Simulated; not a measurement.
## Geometry relaxation, with input and output: Ta

System: Ta (Fm-3m, 1 atom in the cell).
Method: DFT, PBE, plane waves, PAW, PAW set soft_1, no spin polarisation.

The structure was built on a prototype by a generator; it need not be a known phase. Figures and captions count atoms from 1; the log counts them from 0 in places.

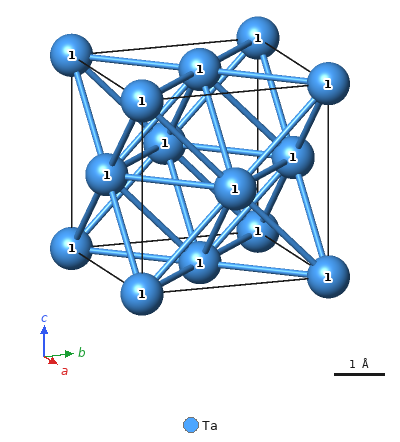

The starting structure (ball-and-stick view of the cell 4 times as large as that of the calculation, set on its symmetry axes, seen slightly off an axis; atoms are numbered from 1 in the order of the input). An atom can appear more than once, as a periodic image. Near neighbours in the periodic cell (some may lie outside the picture): Ta has 12 Ta at 2.82 Å.

Results in brief:

```csv
quantity,value
outcome,converged
space group (tolerance 0.01 Å),Fm-3m (225)
electrons treated,13
free energy,−9932.9979 eV
Fermi energy,17.964 eV
pressure,0.01 GPa
final volume,18.82 Å³
largest force (length of the vector) at the end,under 0.001 eV/Å
final cell,"a = 2.986 Å, b = 2.986 Å, c = 2.986 Å, α = 60.00°, β = 60.00°, γ = 60.00°"
hardware,"1 thread of Arm Neoverse V2, 24 GiB of memory available, shared host"
wall time,69 s
peak memory,0.62 GiB
```

Settings chosen away from the usual ones: crystal.symmetry = {"detect": false}. Spin–orbit coupling is left out, which matters for Ta.

The input:
```yaml
crystal:
  lattice:
    - [0.0, 1.9968383935, 1.9968383935]
    - [1.9968383935, 0.0, 1.9968383935]
    - [1.9968383935, 1.9968383935, 0.0]
  atoms:
    - { symbol: Ta, position: [0.0, 0.0, 0.0] }
  symmetry: { detect: false }
kpoints:
  mp_grid: { grid: [14, 14, 14] }
scf:
  occupations: { method: fermi_dirac, width: 0.05 }
hamiltonian:
  xc: pbe
  pseudopotentials: { kind: paw, paw: { folder: soft_1 } }
output:
  forces: true
  stress: true
relax:
  f_tol: 0.005
  max_steps: 80
  cell: {}
```

Command:
```bash
dft run input.yaml --threads 1 --pin off --max-ram 2048MiB --backend cpu --events-out ev --progress --plain --runs-dir out
```

Log:
```
Engine: dft, aarch64-unknown-linux-gnu
Pseudopotentials: kind: paw
Pseudopotential: Ta, paw, valence charge 13, recommended cutoff 420 eV (normal), [file]
Functional definition: PBE
  parameter kappa = 0.804
  parameter beta = 0.06672455060314922
  exchange = pbe_x(kappa = kappa, mu = beta*pi^2/3)
  correlation = pbe_c(beta = beta)
Crystal: 1 atoms, lattice volume = 15.924 Å³
Basis set: ecut = 420 eV, 331 PW (Γ), exchange–correlation on 40×40×40 points (8 copies of the dense FFT grid, shifted against one another)
Bands: 11, of which v1, the nominal top of the filled ones, is band 7 counted from 1 (6 counted from 0)
Symmetry: 1 space group operations
k-points: 1376 of 2744 (time reversal used)
Non-local potential: Ta, projectors of the file, l = 0: 3, l = 1: 2, l = 2: 2, l = 3: 1
PAW form: soft (Blöchl's): semilocal exchange-correlation on the pseudo side does not see the compensation charge
PAW one-centre angular grid: Ta, 590 points (default); XC on 64 Gauss nodes
Initial density: superposition of atomic densities (chi_scale 0.1, normalization cell)
Initial wavefunctions: pseudopotential atomic-orbital guess
Functional: x = pbe(κ = 0.804, μ = 0.2195149727645171), c = pbe(β = 0.06672455060314922)
SCF iter   1: F=—  HF=-9932.745418 eV  |F-HF|=—  |Δ(HF+E_count)|=         —  Δρ=4.37e-2  dr2=2.69e-1  ethr=3.10e-3  ⟨swp⟩=5.3  Hψ=78595  notcnv=0
preconditioner: auto → none  [metal: Δε(μ)=0.051 eV  Ē_g=9.341 eV  σ=0.050 eV  W_gap=0.25  n_scr=0 (ndim 8)  ℏωp=20.8 eV  f_vac=0.000  D(μ)=1.06/eV (n_scr^D=14)]
SCF iter   2: F=—  HF=-9932.658063 eV  |F-HF|=—  |Δ(HF+E_count)|=   8.74e-2  Δρ=1.73e-2  dr2=2.64e-2  ethr=2.07e-3  ⟨swp⟩=2.5  Hψ=34302  notcnv=0  defer=90
SCF iter   3: F=—  HF=-9932.654951 eV  |F-HF|=—  |Δ(HF+E_count)|=   3.11e-3  Δρ=4.09e-3  dr2=9.85e-4  ethr=2.03e-4  ⟨swp⟩=2.9  Hψ=26841  notcnv=0  defer=90
SCF iter   4: F=—  HF=-9932.655057 eV  |F-HF|=—  |Δ(HF+E_count)|=   1.06e-4  Δρ=1.68e-4  dr2=1.20e-6  ethr=7.58e-6  ⟨swp⟩=1.0  Hψ=15046  notcnv=0  defer=90
SCF iter   5: F=—  HF=-9932.655060 eV  |F-HF|=—  |Δ(HF+E_count)|=   2.49e-6  Δρ=2.78e-5  dr2=3.08e-8  ethr=7.69e-10  ⟨swp⟩=5.0  Hψ=50917  notcnv=0
SCF iter   6: F=-9932.655060 eV  HF=-9932.655060 eV  |F-HF|=1.56e-10  |Δ(HF+E_count)|=   1.11e-8  Δρ=2.73e-6  dr2=2.36e-10  ethr=2.37e-10  ⟨swp⟩=1.8  Hψ=46604  notcnv=0
SCF 1 converged in 6 iterations: F = -9932.655060 eV  dr2 = 2.36e-10
  greatest PAW one-centre occupation: 0.999 electrons in one spin orbital (limit 2), on the Ta atom at site 0 (counted from 0), in its partial waves of l = 0
relax step   1: F+E_penalty+E_count = -9932.65505964 eV  Δ(F+E_penalty+E_count) = +0.000e0 eV  max|allowed force component| = 0.000e0 eV/Å  Δτ_max = 0.0000 Å  P = +43.041 GPa  Ω = 15.924 Å³  (6 SCF iters, dr2 threshold 1.00e-7 eV, accepted)
Crystal: 1 atoms, lattice volume = 18.369 Å³
Basis set: ecut = 420 eV, 339 PW (Γ), exchange–correlation on 40×40×40 points (8 copies of the dense FFT grid, shifted against one another)
Initial density: handed on by an earlier stage of this run
Initial wavefunctions: those handed on with the density
iter 1 solved again at ethr=1.17e-5 eV; its pass at ethr=3.10e-3 eV (dr2=1.52e-3 eV) is discarded
SCF iter   1: F=—  HF=-9932.991538 eV  |F-HF|=—  |Δ(HF+E_count)|=         —  Δρ=3.92e-3  dr2=1.50e-3  ethr=1.17e-5  ⟨swp⟩=1.0  Hψ=107342  notcnv=0
preconditioner: auto → none  [metal: Δε(μ)=0.065 eV  Ē_g=8.022 eV  σ=0.050 eV  W_gap=0.32  n_scr=0 (ndim 8)  ℏωp=19.4 eV  f_vac=0.000  D(μ)=1.14/eV (n_scr^D=14)]
SCF iter   2: F=—  HF=-9932.990486 eV  |F-HF|=—  |Δ(HF+E_count)|=   1.05e-3  Δρ=1.70e-3  dr2=1.64e-4  ethr=1.15e-5  ⟨swp⟩=2.1  Hψ=18231  notcnv=0
SCF iter   3: F=—  HF=-9932.990288 eV  |F-HF|=—  |Δ(HF+E_count)|=   1.98e-4  Δρ=2.56e-4  dr2=3.56e-6  ethr=1.26e-6  ⟨swp⟩=2.4  Hψ=22292  notcnv=0
SCF iter   4: F=—  HF=-9932.990284 eV  |F-HF|=—  |Δ(HF+E_count)|=   4.22e-6  Δρ=3.32e-5  dr2=1.07e-7  ethr=2.74e-8  ⟨swp⟩=2.2  Hψ=19746  notcnv=0
SCF iter   5: F=-9932.990284 eV  HF=-9932.990284 eV  |F-HF|=1.09e-11  |Δ(HF+E_count)|=   1.07e-8  Δρ=7.33e-7  dr2=3.85e-11  ethr=7.69e-10  ⟨swp⟩=4.0  Hψ=41133  notcnv=0
SCF 2 converged in 5 iterations: F = -9932.990284 eV  dr2 = 3.85e-11
relax step   2: F+E_penalty+E_count = -9932.99028368 eV  Δ(F+E_penalty+E_count) = -3.352e-1 eV  max|allowed force component| = 0.000e0 eV/Å  Δτ_max = 0.0000 Å  P = +4.864 GPa  Ω = 18.369 Å³  energy of the carried Pulay correction = -7.044e-4 eV  (5 SCF iters, dr2 threshold 1.00e-7 eV, accepted)
Crystal: 1 atoms, lattice volume = 18.734 Å³
iter 1 solved again at ethr=2.31e-7 eV; its pass at ethr=3.10e-3 eV (dr2=3.00e-5 eV) is discarded
SCF iter   1: F=—  HF=-9932.996715 eV  |F-HF|=—  |Δ(HF+E_count)|=         —  Δρ=5.09e-4  dr2=2.63e-5  ethr=2.31e-7  ⟨swp⟩=2.0  Hψ=106858  notcnv=0
preconditioner: auto → none  [metal: Δε(μ)=0.041 eV  Ē_g=7.854 eV  σ=0.050 eV  W_gap=0.20  n_scr=0 (ndim 8)  ℏωp=19.2 eV  f_vac=0.000  D(μ)=1.15/eV (n_scr^D=14)]
SCF iter   2: F=—  HF=-9932.996700 eV  |F-HF|=—  |Δ(HF+E_count)|=   1.50e-5  Δρ=2.22e-4  dr2=3.00e-6  ethr=2.02e-7  ⟨swp⟩=2.2  Hψ=19322  notcnv=0
SCF iter   3: F=—  HF=-9932.996698 eV  |F-HF|=—  |Δ(HF+E_count)|=   2.06e-6  Δρ=4.40e-5  dr2=1.27e-7  ethr=2.31e-8  ⟨swp⟩=1.9  Hψ=16850  notcnv=0
SCF iter   4: F=-9932.996698 eV  HF=-9932.996698 eV  |F-HF|=2.04e-10  |Δ(HF+E_count)|=   4.83e-8  Δρ=3.78e-6  dr2=1.77e-9  ethr=7.69e-10  ⟨swp⟩=4.0  Hψ=41662  notcnv=0
SCF 3 converged in 4 iterations: F = -9932.996698 eV  dr2 = 1.77e-9
relax step   3: F+E_penalty+E_count = -9932.99669761 eV  Δ(F+E_penalty+E_count) = -6.414e-3 eV  max|allowed force component| = 0.000e0 eV/Å  Δτ_max = 0.0000 Å  P = +0.898 GPa  Ω = 18.734 Å³  energy of the carried Pulay correction = -8.014e-4 eV  (4 SCF iters, dr2 threshold 1.00e-7 eV, accepted)
Crystal: 1 atoms, lattice volume = 18.823 Å³
iter 1 solved again at ethr=1.08e-8 eV; its pass at ethr=3.10e-3 eV (dr2=1.41e-6 eV) is discarded
SCF iter   1: F=—  HF=-9932.996920 eV  |F-HF|=—  |Δ(HF+E_count)|=         —  Δρ=1.21e-4  dr2=1.47e-6  ethr=1.08e-8  ⟨swp⟩=2.0  Hψ=99141  notcnv=0
preconditioner: auto → none  [metal: Δε(μ)=0.033 eV  Ē_g=7.815 eV  σ=0.050 eV  W_gap=0.16  n_scr=0 (ndim 8)  ℏωp=19.1 eV  f_vac=0.000  D(μ)=1.15/eV (n_scr^D=14)]
SCF iter   2: F=—  HF=-9932.996919 eV  |F-HF|=—  |Δ(HF+E_count)|=   1.38e-6  Δρ=5.35e-5  dr2=1.78e-7  ethr=1.08e-8  ⟨swp⟩=2.3  Hψ=19351  notcnv=0
SCF iter   3: F=-9932.996919 eV  HF=-9932.996919 eV  |F-HF|=2.18e-9  |Δ(HF+E_count)|=   1.00e-7  Δρ=1.06e-5  dr2=7.61e-9  ethr=7.69e-10  ⟨swp⟩=4.0  Hψ=41544  notcnv=0
SCF 4 converged in 3 iterations: F = -9932.996919 eV  dr2 = 7.61e-9
relax step   4: F+E_penalty+E_count = -9932.99691899 eV  Δ(F+E_penalty+E_count) = -2.214e-4 eV  max|allowed force component| = 0.000e0 eV/Å  Δτ_max = 0.0000 Å  P = -0.011 GPa  Ω = 18.823 Å³  energy of the carried Pulay correction = -8.246e-4 eV  (3 SCF iters, dr2 threshold 1.00e-7 eV, accepted)
Initial wavefunctions: pseudopotential atomic-orbital guess (no wavefunctions were taken with the density)
iter 1 solved again at ethr=7.95e-8 eV; its pass at ethr=3.10e-3 eV (dr2=1.03e-5 eV) is discarded
SCF iter   1: F=—  HF=-9932.997731 eV  |F-HF|=—  |Δ(HF+E_count)|=         —  Δρ=7.79e-4  dr2=5.88e-6  ethr=7.95e-8  ⟨swp⟩=3.0  Hψ=119685  notcnv=0
preconditioner: auto → none  [metal: Δε(μ)=0.033 eV  Ē_g=7.814 eV  σ=0.050 eV  W_gap=0.16  n_scr=0 (ndim 8)  ℏωp=19.1 eV  f_vac=0.000  D(μ)=1.15/eV (n_scr^D=14)]
SCF iter   2: F=—  HF=-9932.997837 eV  |F-HF|=—  |Δ(HF+E_count)|=   1.06e-4  Δρ=3.86e-4  dr2=1.30e-6  ethr=4.52e-8  ⟨swp⟩=1.0  Hψ=15136  notcnv=0
SCF iter   3: F=—  HF=-9932.997871 eV  |F-HF|=—  |Δ(HF+E_count)|=   3.39e-5  Δρ=1.79e-5  dr2=8.70e-9  ethr=1.00e-8  ⟨swp⟩=2.0  Hψ=23786  notcnv=0
SCF iter   4: F=—  HF=-9932.997871 eV  |F-HF|=—  |Δ(HF+E_count)|=   7.27e-8  Δρ=2.57e-6  dr2=3.88e-10  ethr=6.69e-11  ⟨swp⟩=2.1  Hψ=21872  notcnv=0
SCF iter   5: F=-9932.997871 eV  HF=-9932.997871 eV  |F-HF|=5.46e-12  |Δ(HF+E_count)|=  6.78e-10  Δρ=2.50e-7  dr2=3.60e-12  ethr=1.00e-12  ⟨swp⟩=4.0  Hψ=68420  notcnv=0
SCF 5 converged in 5 iterations: F = -9932.997871 eV  dr2 = 3.60e-12
relax step   5: F+E_penalty+E_count = -9932.99787093 eV  Δ(F+E_penalty+E_count) = -9.519e-4 eV  max|allowed force component| = 0.000e0 eV/Å  Δτ_max = 0.0000 Å  P = +0.011 GPa  Ω = 18.823 Å³  stress off target by 1.09e-2 GPa  SCF on the basis re-selected at this cell (its energy is not comparable with the rows above)  (5 SCF iters)
```

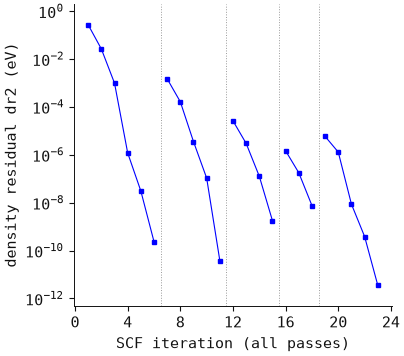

Convergence of the self-consistent field: density residual dr2 against the SCF iteration. The dotted lines part the SCF passes of the relaxation: geometry steps, rejected trials and re-solves on a re-selected basis. The 5 passes take 3 to 6 iterations each, 23 in all.

```
basis re-selected at this cell: Δ(F+E_penalty+E_count) = -9.519e-4 eV, ΔP = +0.022 GPa vs the last step (what re-selecting the basis moved, of the pressure what is left beyond the Pulay correction that the steps carried, after the strain that the cell walked since its last selection, with what the two solves' SCF thresholds leave and, on support functions, any second-order correction that the steps lacked; it is no measure of the basis error at this ecutwfc). This SCF's stress stands 1.09e-2 GPa from its target on what of the cell is left free (relax.cell.stress_tol is 5.00e-2 GPa) and its largest allowed force component is 0.00e0 eV/Å (relax.f_tol is 5.00e-3 eV/Å): within both
SCF converged after 5 iterations
Free energy (F): -9932.997871 eV
Harris-Foulkes:  -9932.997871 eV  (|F-HF|=5.46e-12)
Internal energy: -9932.988061 eV  (E = F + TS)
E sigma→0 (E₀):  -9932.992966 eV
Entropy (-TS):   -0.009809 eV (-9.809 meV/atom)
Fermi energy:    17.963748 eV
--- Per-component energies (eV) ---
  E_band       = -117.312922
  E_kinetic    = 391.670822
  E_local      = -572.419353  (includes V_loc(G=0)·N_el)
  E_nonlocal   = -11.026217
  E_hartree    = 205.139899
  E_xc         = -320.627166
  E_vxc        = -232.795244  (∫ρ·V_xc dr)
  E_paw        = -8304.582494  (= ΣΔE_a)
  E_vpaw       = -103.022794  (= ΣTr[D̂ρ^β])
  E_aug_tail   = 0.000094  (compensation charges beyond the density's cutoff)
  E_ewald      = -1321.143645
  E_smearing   = -0.009809  (= −TS)
  E_closure    = 0.000000  (closes the sum)
  Σ components = -9932.997871   (vs F -9932.997871, Δ=0.00e0)
--- Forces (eV/Å), atoms counted from 1 ---
  atom   1  Ta     0.00000000     0.00000000    -0.00000000
  max |Σ_I F_I| component: 1.98e-9 eV/Å
--- Stress (GPa, compression-positive) ---
        0.010914      -0.000000      -0.000000
       -0.000000       0.010912      -0.000001
       -0.000000      -0.000001       0.010913
  P = ⅓ Tr σ = 0.0109 GPa (0.109 kbar)
--- Relaxed structure (4 steps of the walk, 4 accepted, 1 SCFs on fresh bases) ---
  F+E_penalty+E_count = -9932.99787093 eV   max|allowed force component| = 0.000e0 eV/Å   (the final SCF, on the basis selected at the relaxed cell)
  cell:  # Å, volume = 18.8232 Å³
    - [6.107969204580841e-9, 2.111323334132341, 2.111323348453401]
    - [2.1113233527389275, 1.2349172428322858e-8, 2.1113233422121978]
    - [2.111323354626328, 2.1113233297785383, 1.0461772223092416e-8]
  atoms:
    - { symbol: Ta, position: [0.0, 0.0, 0.0] }
```

Trajectory as extended XYZ (Å, eV, eV/Å), 5 frames, from step=1 to step=5:
```
1
Lattice="0.0000 1.9968 1.9968 1.9968 0.0000 1.9968 1.9968 1.9968 0.0000" Properties=species:S:1:pos:R:3:forces:R:3 step=1 energy=-9932.65506 pressure_GPa=43.04
Ta    0.0000    0.0000    0.0000    0.0000   0.0000   0.0000
1
Lattice="0.0000 2.0942 2.0942 2.0942 0.0000 2.0942 2.0942 2.0942 0.0000" Properties=species:S:1:pos:R:3:forces:R:3 step=2 energy=-9932.99028 pressure_GPa=4.86
Ta    0.0000    0.0000    0.0000    0.0000   0.0000   0.0000
1
Lattice="0.0000 2.1080 2.1080 2.1080 0.0000 2.1080 2.1080 2.1080 0.0000" Properties=species:S:1:pos:R:3:forces:R:3 step=3 energy=-9932.99670 pressure_GPa=0.90
Ta    0.0000    0.0000    0.0000    0.0000   0.0000   0.0000
1
Lattice="0.0000 2.1113 2.1113 2.1113 0.0000 2.1113 2.1113 2.1113 0.0000" Properties=species:S:1:pos:R:3:forces:R:3 step=4 energy=-9932.99692 pressure_GPa=-0.01
Ta    0.0000    0.0000    0.0000    0.0000   0.0000   0.0000
1
Lattice="0.0000 2.1113 2.1113 2.1113 0.0000 2.1113 2.1113 2.1113 0.0000" Properties=species:S:1:pos:R:3:forces:R:3 step=5 energy=-9932.99787 pressure_GPa=0.01
Ta    0.0000    0.0000    0.0000    0.0000   0.0000   0.0000
```
